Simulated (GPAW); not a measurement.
# Ti K ELNES/XANES of TiO2 (Rutile, P4_2/mnm) from DFT

Aim: the near-edge shape at the Ti K edge of TiO2 (Rutile, P4_2/mnm), and what the core hole does to it.

Calculated with GPAW 26.7.0; X-ray absorption from dipole matrix elements to empty bands, plane-wave PAW PBE.

**1. The starting structure**

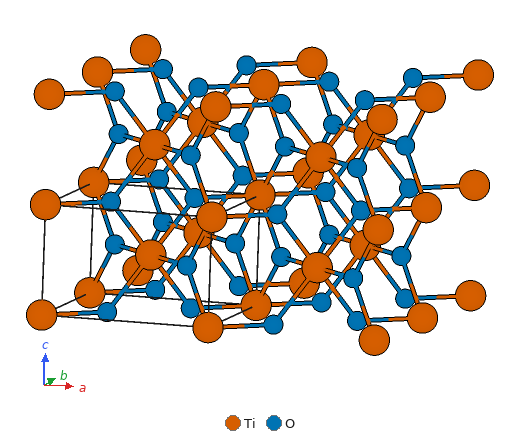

The cell as given, slightly off an axis (titanium orange, oxygen blue). 2×2×2 cells are drawn. Some periodic images of atoms are drawn too.

Coordinates:

```cif
data_structure
_symmetry_space_group_name_H-M 'P4_2/mnm'
_symmetry_Int_Tables_number 136
_cell_length_a 4.5922
_cell_length_b 4.5922
_cell_length_c 2.9574
_cell_angle_alpha 90.000
_cell_angle_beta 90.000
_cell_angle_gamma 90.000
_cell_volume 62.37
loop_
_atom_site_label
_atom_site_type_symbol
_atom_site_symmetry_multiplicity
_atom_site_Wyckoff_symbol
_atom_site_fract_x
_atom_site_fract_y
_atom_site_fract_z
_atom_site_occupancy
Ti1 Ti 2 a 0.50000 0.50000 0.50000 1
O1 O 4 f 0.80496 0.19504 0.50000 1
```

**2. Ground state of the crystal**

The ground state comes first: it tells whether the system has a gap, which decides how the excited electron is treated.

Input file scf.py:

```python
import numpy as np
from ase import Atoms
from ase.parallel import parprint, paropen
from gpaw import GPAW, PW, FermiDirac, Mixer, MixerDif, setup_paths
from gpaw.test import gen
setup_paths.insert(0, '.')
gen('Ti', name='nch1s', xcname='PBE', corehole=(1, 0, 0), write_xml=True)
from gpaw.mpi import world
world.barrier()

atoms = Atoms('Ti2O4',
    cell=[[4.5922, 0, 0],
     [0, 4.5922, 0],
     [0, 0, 2.9574]],
    scaled_positions=[[0.5, 0.5, 0.5],
     [0, 0, 0],
     [0.80496, 0.19504, 0.5],
     [0.69504, 0.69504, 0],
     [0.19504, 0.80496, 0.5],
     [0.30496, 0.30496, 0]],
    pbc=True)
atoms.calc = calc = GPAW(legacy_gpaw=True, mode=PW(500), xc='PBE', setups={0: 'nch1s'},
    kpts={'size': (6, 6, 8), 'gamma': True}, occupations=FermiDirac(0.05),
    charge=0, mixer=Mixer(0.1, 5, 50), maxiter=150,
    convergence={'density': 0.0001}, txt='scf.txt')
energy = atoms.get_potential_energy() + calc.get_reference_energy()
ef = calc.get_fermi_level()
out = dict(energy=energy, fermi=ef, forces=atoms.get_forces().tolist())
parprint(f'all-electron energy {energy:.4f} eV, Fermi level {ef:.4f} eV')
ev = np.array([[calc.get_eigenvalues(k, s) for k in range(len(calc.get_ibz_k_points()))] for s in range(calc.get_number_of_spins())])
out['homo'], out['lumo'], out['counts'] = ev[ev < ef].max(), ev[ev > ef].min(), sorted(set((ev < ef).sum((0, 2)).tolist()))
out['filled'] = (ev[:, 0] < ef).sum(1).tolist()
import json
with paropen('out.json', 'w') as f:
    json.dump(out, f)
```

Command:

```sh
> OMP_NUM_THREADS=1 mpirun -n 2 gpaw python scf.py
```

Numbers of over 12 decimals in the logs are rounded to 6 here.

The log of the run:

```text
Input parameters:
  convergence: {density: 0.0001}
  kpts: {gamma: True,
         size: (6, 6, 8)}
  maxiter: 150
  mixer: {backend: pulay,
          beta: 0.1,
          method: separate,
          nmaxold: 5,
          weight: 50}
  mode: {ecut: 500.0,
         name: pw}
  occupations: {fixmagmom: False,
                name: fermi-dirac,
                width: 0.05}
  setups: {0: nch1s}
  xc: PBE

Initialize ...

[... PAW data sets ...]

Reference energy: -54611.438235  # eV

Spin-paired calculation

[... convergence settings ...]
Symmetries present (total): 8
  [... symmetry matrices ...]

288 k-points: 6 x 6 x 8 Monkhorst-Pack grid + [1/12,1/12,1/16]
65 k-points in the irreducible part of the Brillouin zone
       k-points in crystal coordinates                weights
   0:     0.00000000    0.00000000    0.00000000          1/288
   1:     0.00000000    0.00000000    0.12500000          2/288
   2:     0.00000000    0.00000000    0.25000000          2/288
   3:     0.00000000    0.00000000    0.37500000          2/288
   4:     0.00000000    0.00000000    0.50000000          1/288
   5:     0.16666667   -0.16666667    0.00000000          2/288
   6:     0.16666667   -0.16666667    0.12500000          4/288
   7:     0.16666667   -0.16666667    0.25000000          4/288
   8:     0.16666667   -0.16666667    0.37500000          4/288
   9:     0.16666667   -0.16666667    0.50000000          2/288
          ...
  64:     0.50000000    0.50000000    0.50000000          1/288

Wave functions: Plane wave expansion
  Cutoff energy: 500.000 eV
  Number of coefficients (min, max): 1556, 1612
  Pulay-stress correction: 0.000000 eV/Ang^3 (de/decut=0.000000)
  Using FFTW library
  Wavefunction extrapolation:
    Improved wavefunction reuse through dual PAW basis

Occupation numbers: Fermi-Dirac:
  width: 0.0500  # eV

Eigensolver
   Davidson(niter=2)

Densities:
  Coarse grid: 24*24*16 grid
  Fine grid: 48*48*32 grid
  Total Charge: 0.000000

Density mixing:
  Method: separate
  Backend: pulay
  Linear mixing parameter: 0.1
  old densities: 5
  Width of damping distribution: 1.1
  Damping of long wavelength oscillations: 50

[... Hamiltonian set-up ...]
Number of atoms: 6
Number of atomic orbitals: 42
Number of bands in calculation: 33
Number of valence electrons: 48
Bands to converge: occupied

... initialized

Initializing position-dependent things.

Density initialized from atomic densities
Creating initial wave functions:
  33 bands from LCAO basis set

Positions:
   0 Ti     2.296100    2.296100    1.478700    ( 0.0000,  0.0000,  0.0000)
   1 Ti     0.000000    0.000000    0.000000    ( 0.0000,  0.0000,  0.0000)
   2 O      3.696537    0.895663    1.478700    ( 0.0000,  0.0000,  0.0000)
   3 O      3.191763    3.191763    0.000000    ( 0.0000,  0.0000,  0.0000)
   4 O      0.895663    3.696537    1.478700    ( 0.0000,  0.0000,  0.0000)
   5 O      1.400437    1.400437    0.000000    ( 0.0000,  0.0000,  0.0000)

Unit cell:
           periodic     x           y           z      points  spacing
  1. axis:    yes    4.592200    0.000000    0.000000    24     0.1913
  2. axis:    yes    0.000000    4.592200    0.000000    24     0.1913
  3. axis:    yes    0.000000    0.000000    2.957400    16     0.1848

  Lengths:   4.592200   4.592200   2.957400
  Angles:   90.000000  90.000000  90.000000

Effective grid spacing dv^(1/3) = 0.1891

iter:   1   -59.203091
iter:   2   -53.935312   -0.98  -0.90
iter:   3   -50.553708   -0.07  -1.02
iter:   4   -50.485390   -1.28  -1.43
iter:   5   -51.002751   -1.78  -1.38
iter:   6   -50.433801   -1.09  -1.48
iter:   7   -50.426207   -2.08  -2.28
iter:   8   -50.436765c  -2.12  -2.31
iter:   9   -50.424157c  -3.34  -2.39
iter:  10   -50.425425c  -3.73  -2.90
iter:  11   -50.424197c  -3.70  -2.80
iter:  12   -50.424014c  -5.02  -3.34
iter:  13   -50.424001c  -5.92  -3.76
iter:  14   -50.424001c  -6.26  -4.06c
iter:  15   -50.424001c  -7.15  -4.23c
iter:  16   -50.424001c  -7.29  -4.33c
iter:  17   -50.424001c  -8.15c -4.87c

Converged after 17 iterations.

Dipole moment: (0.000000, 0.000000, -0.000000) |e|*Ang

Energy contributions relative to reference atoms: (reference = -54611.438235)

Kinetic:        +50.499710
Potential:      -57.816729
External:        +0.000000
XC:             -43.558925
Entropy (-ST):   -0.000000
Local:           +0.451944
SIC:             +0.000000
--------------------------
Free energy:    -50.424001
Extrapolated:   -50.424001

Showing only first 2 kpts
 Kpt  Band  Eigenvalues  Occupancy
  0    22      5.24472    2.00000
  0    23      5.68386    2.00000
  0    24      7.57006    0.00000
  0    25      7.87522    0.00000

  1    22      4.92609    2.00000
  1    23      5.58407    2.00000
  1    24      7.93799    0.00000
  1    25      8.00279    0.00000

Fermi level: 6.58731

Gap: 1.886 eV
Transition (v -> c):
  (s=0, k=0, n=23, [0.00, 0.00, 0.00]) -> (s=0, k=0, n=24, [0.00, 0.00, 0.00])
No difference between direct/indirect transitions

Forces in eV/Ang:
  0 Ti    0.00000    0.00000    0.00000
  1 Ti   -0.00000   -0.00000    0.00000
  2 O    -0.09881    0.09881    0.00000
  3 O     0.09846    0.09846    0.00000
  4 O     0.09881   -0.09881    0.00000
  5 O    -0.09846   -0.09846    0.00000
Scalar-relativistic atomic PBE calculation for Ti (Titanium, Z=22)
Core hole in 1s state (1s occupation: 2.0)
600 radial gridpoints.
|------------------------------------------------|
|------------------------------------------------|
[... the atom generator's iteration count ...]

Energy contributions:
-------------------------
Kinetic:     +860.511654
XC:           -41.917692
Potential:  -1672.060769
-------------------------
Total:       -853.466807

state      eigenvalue         ekin         rmax
-----------------------------------------------
1s^2.0 :  -178.884102   236.117456        0.046
2s^2.0 :   -19.728922    40.906723        0.269
2p^6.0 :   -16.326572    39.665249        0.220
3s^2.0 :    -2.301366     8.380954        0.869
3p^6.0 :    -1.428160     7.112963        0.902
3d^2.0 :    -0.156485     3.683416        0.981
4s^2.0 :    -0.164137     0.832643        2.921
4p^0.0 :    -0.053893     0.437167        3.813
-----------------------------------------------
(units: Bohr and Hartree)

Generating PAW setup
Kinetic energy of the core from tauc = 796.397006
Cutoffs:
rc(s)=2.400
rc(p)=2.000
rc(d)=2.000
rc(vbar)=1.800
rc(comp)=2.300
rc(nct)=2.400

Kinetic energy of the core states: 792.039849
Charge: 0.0
Core electrons: 10.0
Valence electrons: 12.0
Pseudo-core charge: 0.000001
Shape function alpha=1.890
Pseudo-electron charge 6.356241
state    eigenvalue         norm
--------------------------------
3s(2) :    -2.301366     0.296262
4s(2) :    -0.164137     0.992018
3p(6) :    -1.428160     0.433832
4p(0) :    -0.053893     0.982293
3d(2) :    -0.156485     0.588344
*d    :     0.843515
--------------------------------

Diagonalizing with gridspacing h=0.050

state   all-electron     PAW
-------------------------------
3s:      -2.301366    -2.301666
3p:      -1.428160    -1.428851
3d:      -0.156485    -0.156983
*f:                    0.063889
-------------------------------
all-electron energy -54661.8622 eV, Fermi level 6.5873 eV
```

It took 45 s on 2 MPI ranks of Intel Xeon Platinum 8259CL at 2.50GHz (Skylake/Cascade Lake), shared host; peak memory 0.24 GiB.

The mesh shows a gap of 1.89 eV, so the hole is first treated in a charged cell, without the excited electron.

**3. Spectrum without a core hole, Ti atom 1**

This cheap baseline ignores the attraction of the hole: it shows the absorber's empty states as they are in the ground state. The data set with a hole of occupation 0 only carries the core orbital.

The absorber has 4 O at 1.95 Å and 2 O at 1.98 Å (octahedral, site symmetry mmm).

Input file xas.py:

```python
import numpy as np
from ase import Atoms
from ase.parallel import parprint, paropen
from gpaw import GPAW, PW, FermiDirac, Mixer, MixerDif, setup_paths
from gpaw.test import gen
setup_paths.insert(0, '.')
gen('Ti', name='nch1s', xcname='PBE', corehole=(1, 0, 0), write_xml=True)
from gpaw.mpi import world
world.barrier()

atoms = Atoms('Ti2O4',
    cell=[[4.5922, 0, 0],
     [0, 4.5922, 0],
     [0, 0, 2.9574]],
    scaled_positions=[[0.5, 0.5, 0.5],
     [0, 0, 0],
     [0.80496, 0.19504, 0.5],
     [0.69504, 0.69504, 0],
     [0.19504, 0.80496, 0.5],
     [0.30496, 0.30496, 0]],
    pbc=True)
atoms.calc = calc = GPAW(legacy_gpaw=True, mode=PW(500), xc='PBE', setups={0: 'nch1s'},
    kpts={'size': (6, 6, 8), 'gamma': True}, occupations=FermiDirac(0.02),
    charge=0, mixer=Mixer(0.1, 5, 50), maxiter=150,
    convergence={'density': 0.0001}, txt='scf.txt')
energy = atoms.get_potential_energy() + calc.get_reference_energy()
ef = calc.get_fermi_level()
out = dict(energy=energy, fermi=ef, forces=atoms.get_forces().tolist())
parprint(f'all-electron energy {energy:.4f} eV, Fermi level {ef:.4f} eV')
ev = np.array([[calc.get_eigenvalues(k, s) for k in range(len(calc.get_ibz_k_points()))] for s in range(calc.get_number_of_spins())])
out['homo'], out['lumo'], out['counts'] = ev[ev < ef].max(), ev[ev > ef].min(), sorted(set((ev < ef).sum((0, 2)).tolist()))
out['filled'] = (ev[:, 0] < ef).sum(1).tolist()

from ase.units import Ha
from gpaw.xas import dipole_matrix_elements
nb = int(calc.get_number_of_electrons() / 2) + 50
top, nb = nb, nb + 8 + nb // 12
nscf = calc.fixed_density(kpts={'size': (4, 4, 6), 'gamma': True}, nbands=nb,
    convergence={'bands': top, 'eigenstates': 1e-5}, maxiter=60, txt='nscf.txt')
cell = atoms.cell.array
ops = [cell.T @ U.T @ np.linalg.inv(cell.T) for U in nscf.wfs.kd.symmetry.op_scc]
filled = [24]  # bands filled in the ground state, by spin
E = np.arange(-25, 34, 0.1)
fwhm = np.interp(E, [4, 25], [0.94, 3.5])
Y, X, zero, highest = 0, 0, 1e9, 1e9
for spin in range(nscf.get_number_of_spins()):
    wfs = nscf.wfs
    A = dipole_matrix_elements(wfs.setups[0])
    eps = np.zeros((wfs.kd.nibzkpts, nb))
    d = np.zeros((3, A.shape[1], wfs.kd.nibzkpts, nb), complex)
    for kpt in wfs.kpt_u:
        if kpt.s == spin and 0 in kpt.P_ani:
            eps[kpt.k] = kpt.eps_n * Ha
            d[:, :, kpt.k] = (kpt.weight * wfs.nspins / 2) ** 0.5 * np.inner(A, kpt.P_ani[0])
    world.sum(eps)
    world.sum(d)
    T = np.einsum('amkn,bmkn->abkn', d, d.conj()).real
    T = sum(np.einsum('ai,ijkn,bj->abkn', R, T, R) for R in ops) / len(ops)
    empty = np.ones_like(eps, bool) & (np.arange(nb) >= filled[spin])
    zero, highest = min(zero, eps[empty].min()), min(highest, eps[:, top - 1].min())
    lines = [(eps, T, empty)] if spin == 0 else lines + [(eps, T, empty)]
for eps, T, empty in lines:
    f = np.einsum('aakn->akn', T).reshape(3, -1)
    x = eps.ravel() - zero
    w = np.interp(x, E, fwhm) / 2.35482
    g = np.exp(-0.5 * ((E[:, None] - x) / w) ** 2) / (w * (2 * np.pi) ** 0.5)
    Y = Y + (f * empty.ravel()) @ g.T
    X = X + (f * ~empty.ravel()) @ g.T
out.update(E=E.round(2).tolist(), xas=Y.tolist(), xes=X.tolist(), zero=zero, valid=highest - zero, nk=len(eps), nb=nb)
for i in range(0, len(E), 10):
    parprint(f'{E[i]:7.2f}', *(f'{v:10.3e}' for v in Y[:, i]))
import json
with paropen('out.json', 'w') as f:
    json.dump(out, f)
```

Command:

```sh
> OMP_NUM_THREADS=1 mpirun -n 2 gpaw python xas.py
```

The log of the run:

```text
Input parameters:
  convergence: {density: 0.0001}
  kpts: {gamma: True,
         size: (6, 6, 8)}
  maxiter: 150
  mixer: {backend: pulay,
          beta: 0.1,
          method: separate,
          nmaxold: 5,
          weight: 50}
  mode: {ecut: 500.0,
         name: pw}
  occupations: {fixmagmom: False,
                name: fermi-dirac,
                width: 0.02}
  setups: {0: nch1s}
  xc: PBE

Initialize ...

[...]
*d    :     0.843515
--------------------------------

Diagonalizing with gridspacing h=0.050

state   all-electron     PAW
-------------------------------
3s:      -2.301366    -2.301666
3p:      -1.428160    -1.428851
3d:      -0.156485    -0.156983
*f:                    0.063889
-------------------------------
all-electron energy -54661.8622 eV, Fermi level 6.2404 eV
[...]
32.00  5.646e-07  5.646e-07  6.477e-07
  33.00  6.465e-07  6.465e-07  7.952e-07
[key lines of the parts left out:]
Converged after 17 iterations.
Dipole moment: (0.000000, -0.000000, -0.000000) |e|*Ang
Free energy:    -50.424001
Fermi level: 6.24042
```

Elapsed: 71 s, on 2 MPI ranks; peak memory 0.31 GiB; 2.3 min of CPU time.

The Ti K spectrum, Ti atom 1, no core hole (energy from the lowest empty level; intensity scaled to a mean of 1 over the first 20 eV; polarised curves are means over the symmetry-equivalent atoms):

```
E (eV)  isotropic  ε ⊥ c  ε ∥ c
  -2.0       0.00   0.00   0.00
  -0.5       0.01   0.01   0.00
   1.0       0.42   0.33   0.60
   2.5       0.05   0.05   0.05
   4.0       0.38   0.31   0.51
   5.5       0.05   0.03   0.07
   7.0       0.05   0.05   0.03
   8.5       0.31   0.38   0.16
  10.0       0.91   1.18   0.39
  11.5       0.91   1.07   0.61
  13.0       1.06   1.15   0.88
  14.5       1.36   1.43   1.23
  16.0       2.50   2.81   1.87
  17.5       2.58   2.74   2.27
  19.0       2.39   2.20   2.78
  20.5       2.76   2.49   3.30
  22.0       2.93   2.86   3.08
  23.5       2.56   2.69   2.29
  25.0       1.93   2.02   1.74
  26.5       1.37   1.32   1.46
  28.0       1.21   1.08   1.46
  29.5       1.32   1.20   1.56
  31.0       1.62   1.55   1.75
```

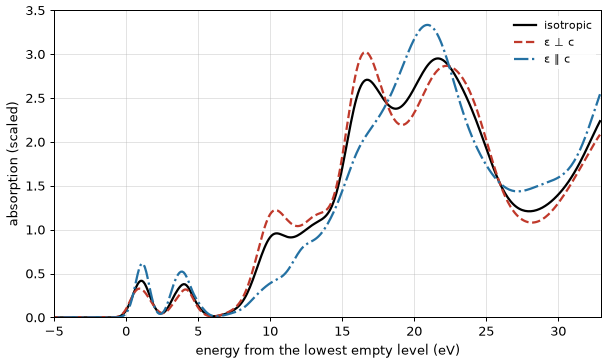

The Ti K edge, Ti atom 1, no core hole: main maxima at 1.1, 16.7 and 21.6 eV.

Main maxima below 30 eV (height): 1.1 eV (0.42), 4.0 eV (0.38), 16.7 eV (2.71) and 21.6 eV (2.95). A K edge sees empty p states. The first eV above the zero hold little dipole weight, as the lowest empty bands are of d character; the main edge, of 4p character, rises through 0.6 near 9 eV above the zero.

The same matrix elements for filled bands give the Ti K emission of Ti atom 1 (ground-state approximation; energy from the lowest empty level, largest value 1):

```
E (eV)  emission
 -24.0      0.00
 -22.5      0.00
 -21.0      0.00
 -19.5      0.24
 -18.0      0.43
 -16.5      0.00
 -15.0      0.00
 -13.5      0.00
 -12.0      0.00
 -10.5      0.00
  -9.0      0.00
  -7.5      0.07
  -6.0      0.45
  -4.5      0.64
  -3.0      0.27
  -1.5      0.00
   0.0      0.00
   1.5      0.00
   3.0      0.00
```

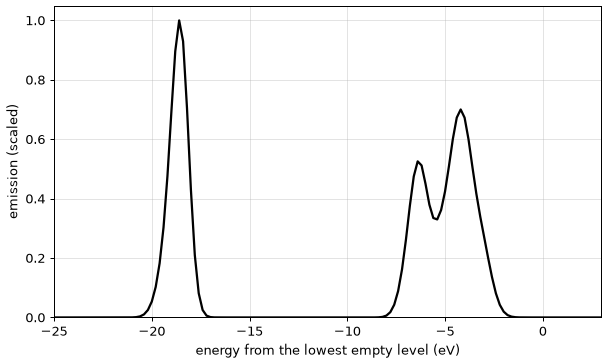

X-ray emission from the filled bands.

Emission maxima: -18.6 eV (1.00), -6.4 eV (0.53) and -4.2 eV (0.70).

**4. Supercell without a hole, the energy reference**

The photon energy needs a difference of total energies, so the cell and mesh of the coming hole run are first run without a hole.

Changes to scf.py since step 2:

```diff
@@ -10,15 +10,21 @@
 
-atoms = Atoms('Ti2O4',
-    cell=[[4.5922, 0, 0],
-     [0, 4.5922, 0],
-     [0, 0, 2.9574]],
-    scaled_positions=[[0.5, 0.5, 0.5],
+atoms = Atoms('Ti4O8',
+    cell=[[4.5922, 0, 2.9574],
+     [0, 4.5922, 2.9574],
+     [-4.5922, 0, 2.9574]],
+    scaled_positions=[[0.25, 0.5, 0.75],
+     [0.75, 0.5, 0.25],
      [0, 0, 0],
-     [0.80496, 0.19504, 0.5],
-     [0.69504, 0.69504, 0],
-     [0.19504, 0.80496, 0.5],
-     [0.30496, 0.30496, 0]],
+     [0.5, 0, 0.5],
+     [0.55496, 0.19504, 0.75],
+     [0.05496, 0.19504, 0.25],
+     [0, 0.69504, 0.30496],
+     [0.5, 0.69504, 0.80496],
+     [0.94504, 0.80496, 0.75],
+     [0.44504, 0.80496, 0.25],
+     [0, 0.30496, 0.69504],
+     [0.5, 0.30496, 0.19504]],
     pbc=True)
 atoms.calc = calc = GPAW(legacy_gpaw=True, mode=PW(500), xc='PBE', setups={0: 'nch1s'},
-    kpts={'size': (6, 6, 8), 'gamma': True}, occupations=FermiDirac(0.05),
+    kpts={'size': (4, 4, 4), 'gamma': True}, occupations=FermiDirac(0.02),
     charge=0, mixer=Mixer(0.1, 5, 50), maxiter=150,
```

Command:

```sh
> OMP_NUM_THREADS=1 mpirun -n 2 gpaw python scf.py
```

The log of the run:

```text
Input parameters:
  convergence: {density: 0.0001}
  kpts: {gamma: True,
         size: (4, 4, 4)}
  maxiter: 150
  mixer: {backend: pulay,
          beta: 0.1,
          method: separate,
          nmaxold: 5,
          weight: 50}
  mode: {ecut: 500.0,
         name: pw}
  occupations: {fixmagmom: False,
                name: fermi-dirac,
                width: 0.02}
  setups: {0: nch1s}
  xc: PBE

Initialize ...

[...]
4s(2) :    -0.164137     0.992018
3p(6) :    -1.428160     0.433832
4p(0) :    -0.053893     0.982293
3d(2) :    -0.156485     0.588344
*d    :     0.843515
--------------------------------

Diagonalizing with gridspacing h=0.050

state   all-electron     PAW
-------------------------------
3s:      -2.301366    -2.301666
3p:      -1.428160    -1.428851
3d:      -0.156485    -0.156983
*f:                    0.063889
-------------------------------
all-electron energy -109323.7092 eV, Fermi level 6.3940 eV
[key lines of the parts left out:]
Converged after 26 iterations.
Dipole moment: (0.000000, 0.000000, 0.000000) |e|*Ang
Free energy:   -100.833240
Fermi level: 6.39399
```

Wall time 95 s (2 MPI ranks); peak memory 0.31 GiB; 3.2 min of CPU time.

Reference energy: -109323.709 eV with the cores included.

(Continued in part 2 of 2.)

[Banner, clock and machine lines of the logs are left out without a mark of their own.]

[Logs are printed without paths, hosts, clocks, repeated set-up lines and the standing remarks that a program may print on its own settings, such as how far it seeks lower states.]

[Hosts, paths, dates, database ids (printed as entryN), source tags and the programs' standing remarks are cut or masked in the printed files.]

[Lists of maxima count a maximum above −3 eV only where it reaches 4 % of the highest in the window and stands out from its surroundings by 2 % of it (1.5 % where it reaches 55 %); shoulders and weaker maxima are passed over, and of the rest the first, up to two pre-edge ones and the few strongest are named.]
